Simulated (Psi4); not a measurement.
# BSiH4O2F (SMILES OB(F)O[SiH3]) at MP3/6-31G(d) (spherical functions)

Aim: the energy change on altering one bond length of BSiH4O2F at MP3/6-31G* (spherical functions), from 2 runs. 

Program for the calculation: Psi4 1.11.

7 further runs of the same task are left out: 6 that didn't finish, 1 set aside as unsound or not needed.

**1. The system as given**

The species is BSiH4O2F (9 atoms), meant as a singlet with charge 0. As SMILES, `OB(F)O[SiH3]`. The shape is that of a PBE0-D4/def2-TZVP optimisation. This is one conformer, not always the lowest.

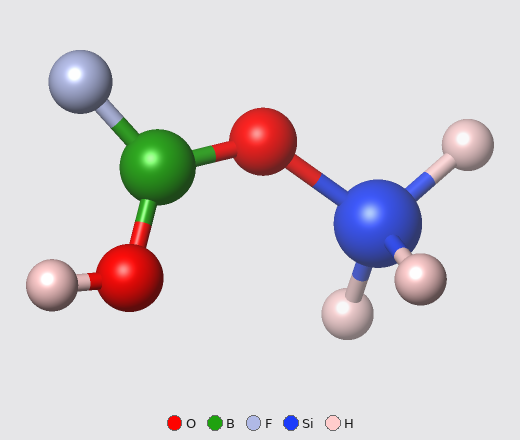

The structure, seen from a chosen angle (oxygen red, boron green, fluorine light blue, silicon blue, hydrogen pink).

**2. The energy at MP3/6-31G(d) (spherical functions)**

Contents of bfh4o2si.inp:

```
memory 2.2 GB

molecule m {
  O
  B 1 r2
  F 2 r3 1 a3
  O 2 r4 3 a4 1 d4
  Si 4 r5 2 a5 3 d5
  H 1 r6 2 a6 3 d6
  H 5 r7 4 a7 2 d7
  H 5 r8 7 a8 4 d8
  H 5 r9 7 a9 8 d9

  r2 = 1.359197
  r3 = 1.334449
  a3 = 120.04275
  r4 = 1.34756
  a4 = 118.87028
  d4 = 179.99096
  r5 = 1.654927
  a5 = 131.9216
  d5 = 179.99385
  r6 = 0.95988
  a6 = 113.38885
  d6 = -0.01857
  r7 = 1.480479
  a7 = 106.41385
  d7 = -179.93199
  r8 = 1.483561
  a8 = 110.07506
  d8 = 119.35462
  r9 = 1.483596
  a9 = 110.07877
  d9 = 121.28219
  symmetry c1
}

set globals {
  basis 6-31G*
  puream true
  e_convergence 1e-09
  d_convergence 1e-08
  scf_type pk
  num_frozen_docc 9
  mp_type conv
}

energy('mp3')
```

Launch:

```sh
$ psi4 -n 1 bfh4o2si.inp bfh4o2si.out
```

bfh4o2si.out:

```text
[...]
  Running in c1 symmetry.
[...]
  Nuclear repulsion =  222.106215647762497
[...]
  Multiplicity = 1
[...]
  Nalpha       = 24
  Nbeta        = 24
[...]
    Number of basis functions: 82
[...]
   @RHF iter   1:  -565.17041046212910   -1.10847e+00   6.92213e-03 ADIIS/DIIS
[...]
   @RHF iter  11:  -565.30412930101465   -6.93490e-12   7.56082e-09 DIIS
[...]
    Orbital Energies [Eh]
    ---------------------
    Doubly Occupied:
       1A    -68.794286     2A    -26.292491     3A    -20.587932
       4A    -20.569932     5A     -7.703851     6A     -6.152140
       7A     -4.258807     8A     -4.257516     9A     -4.257488
      10A     -1.606263    11A     -1.392438    12A     -1.354219
      13A     -0.814577    14A     -0.765336    15A     -0.748736
      16A     -0.679061    17A     -0.678554    18A     -0.621779
      19A     -0.583418    20A     -0.576580    21A     -0.559872
      22A     -0.533290    23A     -0.472671    24A     -0.467132
[...]
  @RHF Final Energy:  -565.30412930101465
   => Energetics <=
    Nuclear Repulsion Energy =            222.1062156477624967
    One-Electron Energy =               -1225.3639523739152537
    Two-Electron Energy =                 437.9536074251380455
    Total Energy =                       -565.3041293010146546
[...]
 Multipole Moments:
 ------------------------------------------------------------------------------------
     Multipole            Electronic (a.u.)      Nuclear  (a.u.)        Total (a.u.)
 ------------------------------------------------------------------------------------
 L = 1.  Multiply by 2.5417464519 to convert [e a0] to [Debye]
 Dipole X            :          0.0002962            0.0000856            0.0003818
 Dipole Y            :         -7.7421537            7.6924660           -0.0496877
 Dipole Z            :          1.5847043           -2.1382136           -0.5535092
 Magnitude           :                                                    0.5557351
[...]
	SCS-MP2 Total Energy (a.u.)        :  -565.95167176603957
	SOS-MP2 Total Energy (a.u.)        :  -565.94208513919818
[...]
	SOS-PI-MP2 Total Energy (a.u.)     :  -565.99115866521231
[...]
	MP2 Total Energy (a.u.)            :  -565.97084501972267
[...]
	SCS-MP3 Total Energy (a.u.)        :  -565.95531804408779
[...]
	MP3 Total Energy (a.u.)            :  -565.98543013191545
[...]
```

Wall time 6.3 s (1 thread of Intel Xeon Platinum 8375C at 2.90GHz (Ice Lake), shared host); peak memory 0.46 GiB.

**3. The distorted shape**

Contents of bfh4o2si.xyz:

```xyz
9
BFH4O2Si
O     -1.224272     0.713041     1.005366
B     -0.005572     1.313441     0.964066
F      0.112528     2.607141     1.269266
O      1.098728     0.623241     0.617566
Si     1.324028    -0.958559     0.186366
H     -1.932672     1.306241     1.265466
H      2.771728    -1.117559    -0.079534
H      0.154500    -1.427600    -1.647800
H      0.908028    -1.854659     1.293166
```

Contents of run_ase.py:

```python
import numpy as np
from ase.calculators.psi4 import Psi4
from ase.io import read

atoms = read('bfh4o2si.xyz')
calc = Psi4(atoms=atoms, method='mp3', basis='6-31G*', memory='2200MB', num_threads=1, charge=0, multiplicity=1, label='calc')
calc.psi4.set_options({'puream': True, 'e_convergence': 1e-09, 'd_convergence': 1e-08, 'scf_type': 'pk', 'num_frozen_docc': 9, 'mp_type': 'conv'})
atoms.calc = calc

print(f'energy: {atoms.get_potential_energy():.6f} eV')
```

Launch:

```sh
$ python run_ase.py
```

calc.dat:

```text
[...]
  Running in c1 symmetry.
[...]
  Nuclear repulsion =  219.717760149146329
[...]
  Multiplicity = 1
[...]
  Nalpha       = 24
  Nbeta        = 24
[...]
    Number of basis functions: 82
[...]
   @RHF iter   1:  -565.08521812333879   -1.22030e+00   6.90450e-03 DIIS/ADIIS
[...]
   @RHF iter  11:  -565.21882227789820   -1.21645e-11   8.35544e-09 DIIS
[...]
    Orbital Energies [Eh]
    ---------------------
    Doubly Occupied:
       1A    -68.847971     2A    -26.299290     3A    -20.592514
       4A    -20.588676     5A     -7.713280     6A     -6.197799
       7A     -4.304482     8A     -4.303289     9A     -4.303046
      10A     -1.612862    11A     -1.400651    12A     -1.367136
      13A     -0.824820    14A     -0.770576    15A     -0.755385
      16A     -0.686059    17A     -0.679000    18A     -0.625376
      19A     -0.588233    20A     -0.583027    21A     -0.573373
      22A     -0.536379    23A     -0.489304    24A     -0.378402
[...]
  @RHF Final Energy:  -565.21882227789820
   => Energetics <=
    Nuclear Repulsion Energy =            219.7177601491463292
    One-Electron Energy =               -1219.8313077911714117
    Two-Electron Energy =                 434.8947253641268276
    Total Energy =                       -565.2188222778981981
[...]
 Multipole Moments:
 ------------------------------------------------------------------------------------
     Multipole            Electronic (a.u.)      Nuclear  (a.u.)        Total (a.u.)
 ------------------------------------------------------------------------------------
 L = 1.  Multiply by 2.5417464519 to convert [e a0] to [Debye]
 Dipole X            :         -1.1473765            0.9278276           -0.2195490
 Dipole Y            :          7.6988357           -7.7376938           -0.0388580
 Dipole Z            :          3.2210494           -2.6632955            0.5577539
 Magnitude           :                                                    0.6006672
[...]
	SCS-MP2 Total Energy (a.u.)        :  -565.87563431348701
	SOS-MP2 Total Energy (a.u.)        :  -565.86657612874319
[...]
	SOS-PI-MP2 Total Energy (a.u.)     :  -565.91640334803901
[...]
	MP2 Total Energy (a.u.)            :  -565.89375068297466
[...]
	SCS-MP3 Total Energy (a.u.)        :  -565.88000818971580
[...]
	MP3 Total Energy (a.u.)            :  -565.91124618788979
[...]
```

On the terminal:

```text
energy: -15399.229376 eV
```

It took 6.3 s on 1 thread of Intel Xeon Platinum 8375C at 2.90GHz (Ice Lake), shared host; peak memory 0.47 GiB.

**4. What came out**

At MP3/6-31G* (spherical functions), 9 core orbitals frozen:

| quantity | value |
| --- | --- |
| first shape: total energy | -565.98543 Eh |
| first shape: HOMO energy (Hartree–Fock orbitals) | -12.71 eV |
| first shape: LUMO energy (Hartree–Fock orbitals) | 3.72 eV |
| first shape: HOMO–LUMO gap (Hartree–Fock orbitals) | 16.43 eV |
| first shape: correlation energy (9 core orbitals frozen) | -681.3 mEh |
| distorted shape: total energy | -565.91125 Eh |
| distorted shape: HOMO energy (Hartree–Fock orbitals) | -10.30 eV |
| distorted shape: LUMO energy (Hartree–Fock orbitals) | 2.59 eV |
| distorted shape: HOMO–LUMO gap (Hartree–Fock orbitals) | 12.89 eV |
| distorted shape: correlation energy (9 core orbitals frozen) | -692.4 mEh |
| energy change with the Si5–H8 bond stretched from 1.484 to 2.225 Å | 2.019 eV |

What this shows: With the Si5–H8 bond stretched from 1.484 to 2.225 Å the energy rises by 2.02 eV (195 kJ/mol). The first shape isn't relaxed at this level, so the change isn't measured from a minimum.
